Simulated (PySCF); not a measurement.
```xyz
6
charge 0, multiplicity 1
H    -0.4836    1.4380   -0.5347
O    -0.6258    0.6417   -0.0194
C     0.4849    0.4516    0.8261
H     1.4182    0.3138    0.2660
H     0.2978   -0.4562    1.4004
H     0.6191    1.2800    1.5329
```

Describe the molecule in this file.

It has 6 atoms: 1 carbon, 4 hydrogen and 1 oxygen (CH4O). The point group is Cs. Coordination: 1 O bent; 1 C tetrahedral.

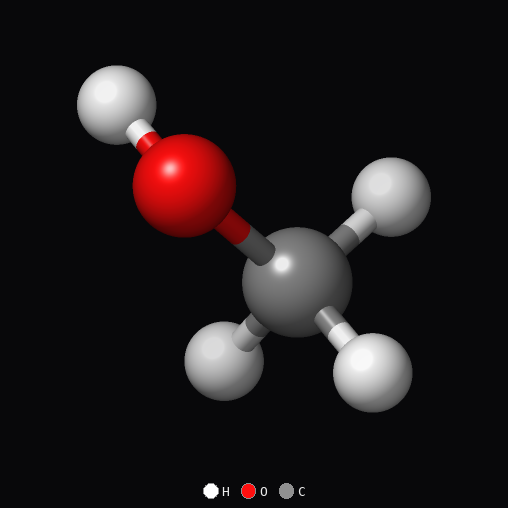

Source: calculation with PySCF.

The PBE0-D4/def2-TZVP vibrational analysis behind this (6 atoms in its input) took 11 s on 4 threads of AMD EPYC 9R45. The host was shared with other jobs, which can slow a run.
